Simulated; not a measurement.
Single-point calculation of Tl2Sb2Pt

The run: single-point calculation of Tl2Sb2Pt (10 atoms in the cell). Method and program: DFT, r2SCAN+rVV10, plane waves, PAW, no spin polarisation.

The structure was built on a prototype by a generator; it need not be a known phase. The geometry comes from this level: r2scan-rvv10. Figures and captions count atoms from 1; the log counts them from 0 in places.

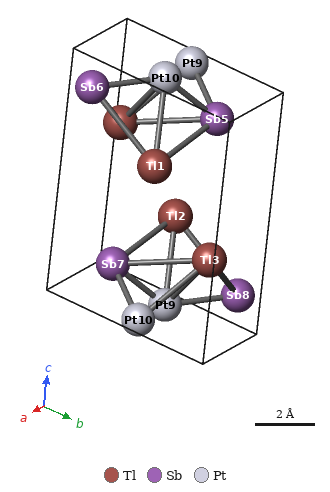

Fig. 1: The input geometry (ball-and-stick view of the cell of the calculation, seen slightly off an axis; atoms are numbered from 1 in the order of the input). An atom can appear more than once, as a periodic image.

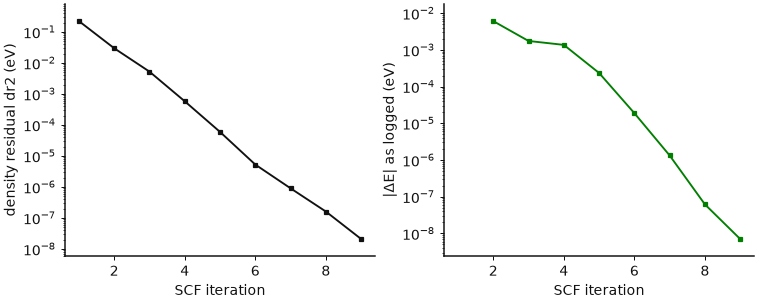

Fig. 2: Convergence of the self-consistent field: density residual dr2 and size of the energy change against the SCF iteration. The residual falls at every step.

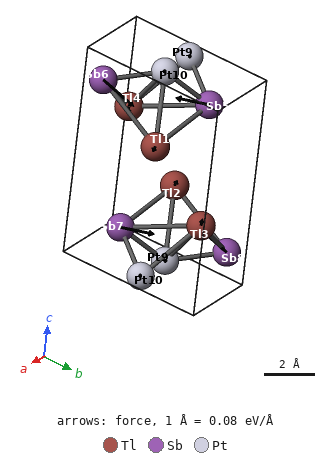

Fig. 3: Forces on the atoms as black arrows (ball-and-stick view of the cell of the calculation, seen slightly off an axis; atoms are numbered from 1 in the order of the input). The largest act on Sb6, Sb8 (0.13 eV/Å); Sb5, Sb7 (0.12 eV/Å). The geometry is not a stationary point of this energy.

The input and output of the run follow.

### Input file
```yaml
crystal:
  lattice:
    - [6.434289905, -4.06502e-05, -0.0088601187]
    - [-0.0006165087, 5.9847753688, -0.0031254131]
    - [-3.2040803793, -2.9885659758, 7.2196698061]
  atoms:
    - { symbol: Tl, position: [0.8247116091, 0.5196701472, 0.6492572608] }
    - { symbol: Tl, position: [0.1752883909, 0.4803298528, 0.3507427392] }
    - { symbol: Tl, position: [0.6753084677, 0.8704023787, 0.3507929104] }
    - { symbol: Tl, position: [0.3246915323, 0.1295976213, 0.6492070896] }
    - { symbol: Sb, position: [0.4340694365, 0.7479742839, 0.8676493249] }
    - { symbol: Sb, position: [0.9337226799, 1.1198218292, 0.8677220915] }
    - { symbol: Sb, position: [0.5659305635, 0.2520257161, 0.1323506751] }
    - { symbol: Sb, position: [0.0662773201, -0.1198218292, 0.1322779085] }
    - { symbol: Pt, position: [0.2499863933, 0.4998687662, -0.0002576453] }
    - { symbol: Pt, position: [0.7500136067, 0.5001312338, 1.0002576453] }
kpoints:
  mp_grid: { grid: [6, 6, 4] }
  band_path:
    path:
      - [0.0, 0.0, 0.0]
      - [0.5, 0.0, 0.0]
      - [0.0, 0.5, 0.0]
      - [0.0, 0.0, 0.5]
      - [-0.5, -0.5, 0.5]
      - [0.0, -0.5, 0.5]
      - [-0.5, 0.0, 0.5]
      - [0.5, -0.5, 0.0]
    npoints: 1
hamiltonian:
  xc: r2scan
  dispersion: rvv10
scf:
  occupations: { method: fermi_dirac, width: 0.03 }
  n_extra_bands: 6
output:
  forces: true
  stress: true
  eigenvalues: true
```

Command:
```bash
dft run input.yaml --threads 4 --pin off --max-ram 4608MiB --backend cpu --events-out ev --progress --plain --runs-dir out
```

### Log
```
scf.n_extra_bands = 6 over 74 filled bands (N_el = 148.0): the run solves 80 bands
Engine: dft, aarch64-unknown-linux-gnu
Pseudopotentials: kind: paw
Pseudopotential: Tl, paw, valence charge 13, recommended cutoff 500 eV (meta_gga), Tl.paw
Pseudopotential: Sb, paw, valence charge 15, recommended cutoff 500 eV (meta_gga), Sb.paw
Pseudopotential: Pt, paw, valence charge 18, recommended cutoff 500 eV (meta_gga), Pt.paw
Functional definition: r2SCAN+rVV10
  parameter k0 = 0.174
  parameter k1 = 0.065
  parameter a1 = 4.9479
  exchange = r2scan_x(k0 = k0, k1 = k1, a1 = a1)
  correlation = r2scan_c + rvv10(11.95, 0.0093)
Crystal: 10 atoms, lattice volume = 277.783 Å³
Basis set: ecut = 500 eV, 7023 PW (Γ), exchange–correlation on 216×200×288 points (64 copies of the dense FFT grid, shifted against one another)
Bands: 80, of which v1, the nominal top of the filled ones, is band 74 counted from 1 (73 counted from 0)
Symmetry: 2 space group operations
Space group: P-1 (ITA 2), of the structure as read, at distance tolerance 6.5e-5 Å
k-points: 76 of 144
Non-local potential: Tl, projectors of the file, l = 0: 2, l = 1: 2, l = 2: 2, l = 3: 1
Non-local potential: Sb, projectors of the file, l = 0: 2, l = 1: 2, l = 2: 2, l = 3: 2
Non-local potential: Pt, projectors of the file, l = 0: 3, l = 1: 2, l = 2: 2, l = 3: 1
PAW form: soft (Blöchl's): semilocal exchange-correlation on the pseudo side does not see the compensation charge
rVV10 density: all electrons in the spheres
PAW frozen core: Tl, regenerated for the run's functional (the file was generated under x = pbe(κ = 0.804, μ = 0.2195149727645171), c = pbe(β = 0.06672455060314922))
PAW frozen core: Sb, regenerated for the run's functional (the file was generated under x = pbe(κ = 0.804, μ = 0.2195149727645171), c = pbe(β = 0.06672455060314922))
PAW frozen core: Pt, regenerated for the run's functional (the file was generated under x = pbe(κ = 0.804, μ = 0.2195149727645171), c = pbe(β = 0.06672455060314922))
PAW one-centre angular grid: Tl, 590 points (default); XC on 160 Gauss nodes
PAW one-centre angular grid: Sb, 590 points (default); XC on 160 Gauss nodes
PAW one-centre angular grid: Pt, 590 points (default); XC on 160 Gauss nodes
Initial density: superposition of atomic densities (neutral atoms: chi_scale 0, normalization atom), corrected by the library's trained network
Initial wavefunctions: pseudopotential atomic-orbital guess
Functional: x = r2scan, c = r2scan + rvv10(b = 11.95, C = 0.0093); τ floored in thin density (d = 2e-4 eV/Å³)
SCF iter   1: F=—  HF=-96879.382702 eV  |F-HF|=—  |Δ(HF+E_count)|=         —  Δρ=8.22e-3  dr2=2.24e-1  dr2_τ=6.14e-2  ethr=1.77e-3  ⟨swp⟩=6.4  Hψ=24011  notcnv=0  defer=2
preconditioner: auto → Kerker (q_TF=auto, 2.457 Å⁻¹)  [metal: Δε(μ)=0.033 eV  Ē_g=9.359 eV  σ=0.030 eV  W_gap=0.26  n_scr=76 (ndim 8)  ℏωp=21.4 eV  f_vac=0.006  D(μ)=2.16/eV (n_scr^D=10)]
SCF iter   2: F=—  HF=-96879.388789 eV  |F-HF|=—  |Δ(HF+E_count)|=   6.09e-3  Δρ=3.60e-3  dr2=2.98e-2  dr2_τ=6.06e-3  ethr=1.51e-4  ⟨swp⟩=2.7  Hψ=12112  notcnv=0  defer=34
SCF iter   3: F=—  HF=-96879.390542 eV  |F-HF|=—  |Δ(HF+E_count)|=   1.75e-3  Δρ=1.37e-3  dr2=5.25e-3  dr2_τ=3.11e-4  ethr=2.01e-5  ⟨swp⟩=2.0  Hψ=9937  notcnv=0  defer=34
SCF iter   4: F=—  HF=-96879.391910 eV  |F-HF|=—  |Δ(HF+E_count)|=   1.37e-3  Δρ=3.99e-4  dr2=5.80e-4  dr2_τ=2.82e-5  ethr=3.55e-6  ⟨swp⟩=2.0  Hψ=9534  notcnv=0  defer=34
SCF iter   5: F=—  HF=-96879.392145 eV  |F-HF|=—  |Δ(HF+E_count)|=   2.35e-4  Δρ=1.10e-4  dr2=5.96e-5  dr2_τ=2.01e-6  ethr=3.92e-7  ⟨swp⟩=2.0  Hψ=8248  notcnv=0  defer=34
SCF iter   6: F=—  HF=-96879.392164 eV  |F-HF|=—  |Δ(HF+E_count)|=   1.89e-5  Δρ=3.62e-5  dr2=5.27e-6  dr2_τ=2.30e-7  ethr=4.02e-8  ⟨swp⟩=2.0  Hψ=8302  notcnv=0  defer=34
SCF iter   7: F=—  HF=-96879.392165 eV  |F-HF|=—  |Δ(HF+E_count)|=   1.33e-6  Δρ=1.02e-5  dr2=9.03e-7  dr2_τ=2.00e-8  ethr=3.56e-9  ⟨swp⟩=2.1  Hψ=9665  notcnv=0  defer=34
SCF iter   8: F=—  HF=-96879.392165 eV  |F-HF|=—  |Δ(HF+E_count)|=   6.18e-8  Δρ=3.86e-6  dr2=1.61e-7  dr2_τ=5.03e-9  ethr=6.10e-10  ⟨swp⟩=2.9  Hψ=11003  notcnv=0  defer=34
SCF iter   9: F=-96879.392165 eV  HF=-96879.392165 eV  |F-HF|=1.67e-8  |Δ(HF+E_count)|=   7.04e-9  Δρ=1.38e-6  dr2=2.09e-8  dr2_τ=6.40e-10  ethr=6.76e-11  ⟨swp⟩=6.6  Hψ=23910  notcnv=0
SCF 1 converged in 9 iterations: F = -96879.392165 eV  dr2 = 2.09e-8
  greatest PAW one-centre occupation: 1.000 electrons in one spin orbital (limit 2), on the Pt atom at site 9 (counted from 0), in its partial waves of l = 0
NSCF: frozen V_eff on 8 k-points
SCF converged after 9 iterations
Free energy (F): -96879.392165 eV
Harris-Foulkes:  -96879.392165 eV  (|F-HF|=1.67e-8)
Internal energy: -96879.385706 eV  (E = F + TS)
E sigma→0 (E₀):  -96879.388936 eV
Entropy (-TS):   -0.006459 eV (-0.646 meV/atom)
Fermi energy:    10.966230 eV
--- Per-component energies (eV) ---
  E_band       = -1358.007331
  E_kinetic    = 3440.251328
  E_local      = -16936.373855  (includes V_loc(G=0)·N_el)
  E_nonlocal   = 3128.426735
  E_hartree    = 7172.891202
  E_xc         = -1859.547687
  E_vxc        = -1714.155545  (∫ρ·V_xc dr)
  E_paw        = -78134.619340  (= ΣΔE_a)
  E_vpaw       = -3741.877980  (= ΣTr[D̂ρ^β])
  E_aug_tail   = 0.000287  (compensation charges beyond the density's cutoff)
  E_vtau       = 119.927311  (kinetic-family band-sum trace: ∫τ·v_τ [+ j·A + Jᵃ·Aᵃ] dr)
  E_ewald      = -13696.134580
  E_core_change = 5.720203  (= ΣΔE_core)
  E_smearing   = -0.006459  (= −TS)
  E_closure    = -0.000000  (closes the sum)
  Σ components = -96879.392165   (vs F -96879.392165, Δ=0.00e0)
--- Forces (eV/Å), atoms counted from 1 ---
  atom   1  Tl    -0.00127498    -0.00208228    -0.02185185
  atom   2  Tl     0.00127498     0.00208228     0.02185185
  atom   3  Tl    -0.00444949    -0.00541759     0.02421763
  atom   4  Tl     0.00444949     0.00541759    -0.02421763
  atom   5  Sb    -0.00486539    -0.11533380    -0.03180621
  atom   6  Sb    -0.00338628     0.12881462    -0.03746666
  atom   7  Sb     0.00486539     0.11533380     0.03180621
  atom   8  Sb     0.00338628    -0.12881462     0.03746666
  atom   9  Pt    -0.01043103     0.00138756    -0.00339884
  atom  10  Pt     0.01043103    -0.00138756     0.00339884
  max |Σ_I F_I| component: 6.94e-18 eV/Å
--- Stress (GPa, compression-positive) ---
       -0.300021      -0.010991      -0.007031
       -0.010991       0.234795       0.026400
       -0.007031       0.026400      -0.033138
  P = ⅓ Tr σ = -0.0328 GPa (-0.328 kbar)
--- Band table (eV; the first three rows and the last of 76) ---
  k-point 0: bands = ["-89.6853", "-89.6840", "-43.4959", "-43.4912", "-43.3501", "-43.2988", "-43.2097", "-43.2054", "-19.1011", "-19.0949", "-19.0490", "-19.0339", "-19.0123", "-19.0088", "-19.0003", "-18.9983", "-18.9917", "-18.9894", "-18.9814", "-18.9786", "-18.9763", "-18.9746", "-18.9712", "-18.9674", "-18.9599", "-18.9567", "-18.9325", "-18.9293", "-1.5063", "-1.1710", "-1.1581", "-1.1541", "-1.1441", "-1.1354", "-1.1059", "-1.0877", "-1.0619", "-1.0273", "-1.0199", "-0.9944", "-0.9844", "-0.9779", "-0.9747", "-0.9714", "-0.9706", "-0.9550", "-0.9436", "-0.9216", "-0.9044", "0.9632", "1.5933", "1.9108", "3.4936", "4.3698", "4.5843", "4.7822", "4.8556", "5.0470", "6.9383", "7.0571", "7.0824", "7.1142", "7.1346", "7.3628", "7.6340", "7.6571", "7.8650", "8.5389", "8.7482", "9.2349", "9.4899", "9.5508", "9.6582", "9.9748", "10.1199", "12.3789", "12.5045", "12.5409", "12.9271", "13.4392"]
  k-point 1: bands = ["-89.6853", "-89.6840", "-43.4959", "-43.4912", "-43.3501", "-43.2988", "-43.2097", "-43.2054", "-19.1011", "-19.0949", "-19.0490", "-19.0339", "-19.0123", "-19.0088", "-19.0003", "-18.9983", "-18.9917", "-18.9894", "-18.9814", "-18.9786", "-18.9763", "-18.9746", "-18.9712", "-18.9674", "-18.9599", "-18.9567", "-18.9325", "-18.9293", "-1.4382", "-1.1851", "-1.1612", "-1.1574", "-1.1360", "-1.1332", "-1.1170", "-1.1026", "-1.0641", "-1.0295", "-1.0199", "-0.9799", "-0.9778", "-0.9761", "-0.9707", "-0.9644", "-0.9637", "-0.9592", "-0.9514", "-0.9285", "-0.9053", "0.9620", "1.3292", "1.9306", "3.4114", "4.4583", "4.7261", "4.7955", "5.0919", "5.1580", "6.8237", "6.9181", "7.0094", "7.1410", "7.3786", "7.4635", "7.5393", "7.8644", "7.8651", "8.7869", "8.9504", "9.0601", "9.3074", "9.3171", "9.4970", "9.8742", "10.1136", "12.2140", "12.3489", "12.3972", "12.4834", "12.5790"]
  k-point 2: bands = ["-89.6853", "-89.6840", "-43.4959", "-43.4912", "-43.3501", "-43.2988", "-43.2097", "-43.2054", "-19.1011", "-19.0949", "-19.0490", "-19.0339", "-19.0123", "-19.0088", "-19.0004", "-18.9983", "-18.9917", "-18.9894", "-18.9814", "-18.9786", "-18.9763", "-18.9746", "-18.9712", "-18.9674", "-18.9599", "-18.9567", "-18.9325", "-18.9293", "-1.3566", "-1.1977", "-1.1656", "-1.1644", "-1.1306", "-1.1268", "-1.1144", "-1.1135", "-1.0755", "-1.0317", "-1.0199", "-0.9980", "-0.9776", "-0.9739", "-0.9700", "-0.9614", "-0.9588", "-0.9499", "-0.9466", "-0.9284", "-0.9062", "0.9612", "1.0940", "1.9493", "3.3741", "4.4141", "4.7388", "4.9945", "5.0262", "5.6234", "6.7157", "6.8986", "7.1136", "7.1694", "7.3669", "7.4711", "7.4767", "7.8650", "8.0491", "8.6463", "8.7631", "9.3988", "9.4043", "9.4689", "9.5873", "9.8129", "9.8162", "11.4572", "11.5165", "11.8597", "11.8958", "12.5247"]
  k-point 75: bands = ["-89.6847", "-89.6847", "-43.4936", "-43.4935", "-43.3247", "-43.3244", "-43.2076", "-43.2075", "-19.0987", "-19.0963", "-19.0422", "-19.0398", "-19.0125", "-19.0106", "-18.9988", "-18.9974", "-18.9910", "-18.9892", "-18.9873", "-18.9856", "-18.9737", "-18.9725", "-18.9682", "-18.9666", "-18.9584", "-18.9565", "-18.9322", "-18.9301", "-1.1981", "-1.1978", "-1.1489", "-1.1488", "-1.1063", "-1.1063", "-1.1021", "-1.1021", "-1.0372", "-1.0372", "-1.0082", "-1.0081", "-0.9923", "-0.9923", "-0.9727", "-0.9727", "-0.9388", "-0.9383", "-0.9286", "-0.9278", "0.1699", "0.1699", "1.0254", "1.0259", "3.7052", "3.7066", "4.2615", "4.2639", "6.1275", "6.1279", "6.3728", "6.3761", "6.7410", "6.7417", "7.3089", "7.3093", "7.5932", "7.5939", "7.9527", "7.9533", "9.1465", "9.1476", "9.7815", "9.7818", "11.2047", "11.2066", "11.7748", "11.7765", "12.5991", "12.6000", "13.4752", "13.4778"]
```

### Summary

| quantity | value |
| --- | --- |
| outcome | converged |
| space group (tolerance 0.01 Å) | Ibam (72) |
| electrons treated | 148 |
| free energy | −96879.3922 eV |
| Fermi energy | 10.966 eV |
| band gap | none (metallic) |
| pressure | −0.03 GPa |
| largest force (length of the vector) | 0.134 eV/Å |
| hardware | 4 threads of Arm Neoverse V1, 112 GiB of memory available, shared host |
| wall time | 1.7 min (CPU time 6 min) |
| peak memory | 2.6 GiB |

### Remarks

Spin–orbit coupling is left out, which matters for Pt and Tl.
